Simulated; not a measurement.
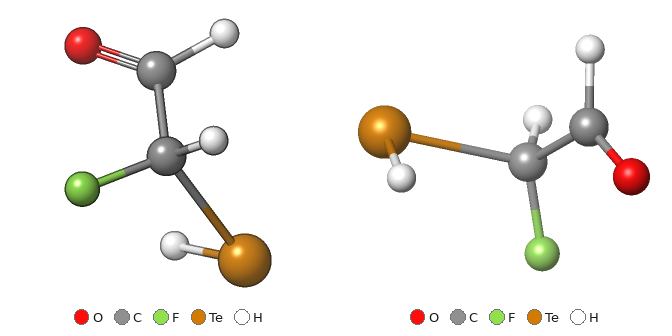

The same structure drawn twice, from different directions.

Give the formula.

Answer. C2H3FOTe, 8 atoms: 2 carbon, 3 hydrogen, 1 fluorine, 1 oxygen and 1 tellurium.

Name some functional groups or characteristic bonds that it holds.

Answer. Among them: aldehyde, C–F bond.

Write the SMILES.

Answer. O=C[C@@H](F)[TeH]

How many bonds of each kind are drawn?

Answer. 2 C–H, 1 C–O, 1 C–C, 1 C–F, 1 C–Te, 1 Te–H.

The parts below concern this one geometry. Atoms keep their numbers from picture to picture. The geometry was computed by an optimisation with PBE0-D4/def2-TZVP.

## Symmetry

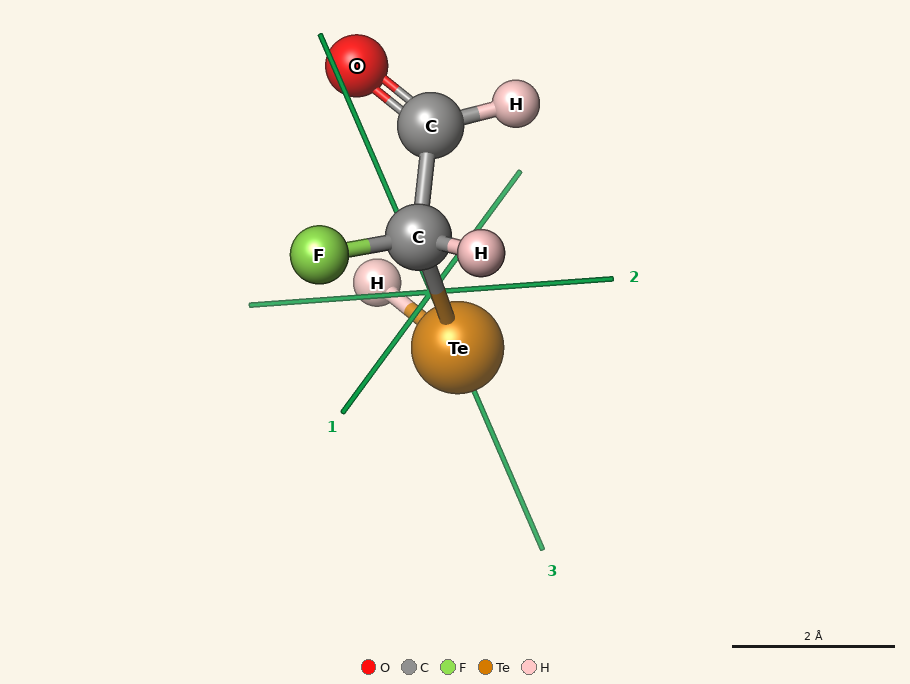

The three principal axes of inertia are drawn and numbered. Distant atoms are faded towards the background colour. Masses are those of the most abundant isotopes; constants are for the rigid equilibrium geometry.

Which line is the a axis (least moment of inertia), which b and which c?

Answer. a is line 3, b is line 1, c is line 2; the moments are 86.7, 357, 413 u Å².

What kind of rotor is it, and what are its rotational constants in GHz?

Answer. An asymmetric top (C1): A = 5.83, B = 1.41, C = 1.22 GHz. Ray's parameter κ is −0.92, close to the prolate limit.

## Charges

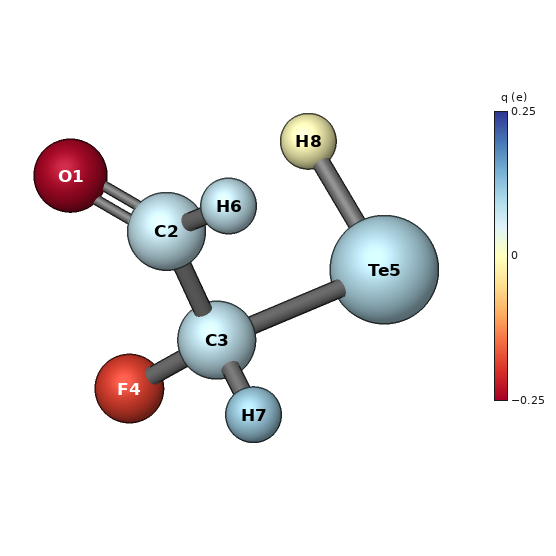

Atoms are coloured by their Mulliken charges. Method: RKS B3LYP-D4/def2-TZVPP, core potentials on Te.

Give the Mulliken charges atom by atom.

| atom | value (e) |
| --- | --- |
| O1 | −0.24 |
| C2 | 0.08 |
| C3 | 0.08 |
| F4 | −0.19 |
| Te5 | 0.09 |
| H6 | 0.08 |
| H7 | 0.11 |
| H8 | −0.01 |

## Vibrations

Harmonic vibrations computed with RKS PBE0-D4/def2-TZVP, core potentials on Te at a stationary point of the same level.

How many vibrational modes are there, and where do they lie?

Answer. 18 modes: 100, 196, 252, 267, 288, 508, 669, 784, 892, 984, 1122, 1193, 1350, 1398, 1838, 2160, 2928, 3070 cm⁻¹.

## Levels of theory compared

Program: an electronic-structure code.

At this fixed geometry, give HOMO energy (eV) at these levels: B97M-V/def2-TZVPP; BHLYP-D4/def2-TZVPP; CAM-B3LYP-D4/def2-TZVPP; PBE0-D4/def2-QZVPP; PBE0-D4/def2-SVP; r2SCAN-D4/def2-TZVPP; r2SCAN0-D4/def2-TZVPP; r2SCANh-D4/def2-TZVPP; ωB97M-V/def2-SVP.

```csv
level,HOMO energy (eV)
B97M-V/def2-TZVPP,−6.19
BHLYP-D4/def2-TZVPP,−7.93
CAM-B3LYP-D4/def2-TZVPP,−8.26
PBE0-D4/def2-QZVPP,−7.04
PBE0-D4/def2-SVP,−6.89
r2SCAN-D4/def2-TZVPP,−6.20
r2SCAN0-D4/def2-TZVPP,−7.18
r2SCANh-D4/def2-TZVPP,−6.59
ωB97M-V/def2-SVP,−8.97
```

Mulliken values depend strongly on the basis set and can even reverse the polarity of a bond.

Cost: 12 timed runs behind this (inputs of 8 atoms) needed 0.95 to 88 s of wall time each (median 3.4 s), on 4 threads of Arm Neoverse V2. For example: PBE0-D4/def2-SVP single point, 0.95 s; BHLYP-D4/def2-TZVPP single point, 2.7 s; r2SCANh-D4/def2-TZVPP single point, 3.4 s; wB97M-V/def2-SVP single point, 4.2 s; B97M-V/def2-TZVPP single point, 7 s; PBE0-D4/def2-TZVP vibrational analysis, 88 s. The times give a sense of scale, and aren't a controlled comparison. The hosts were shared with other jobs. The program was a development build.
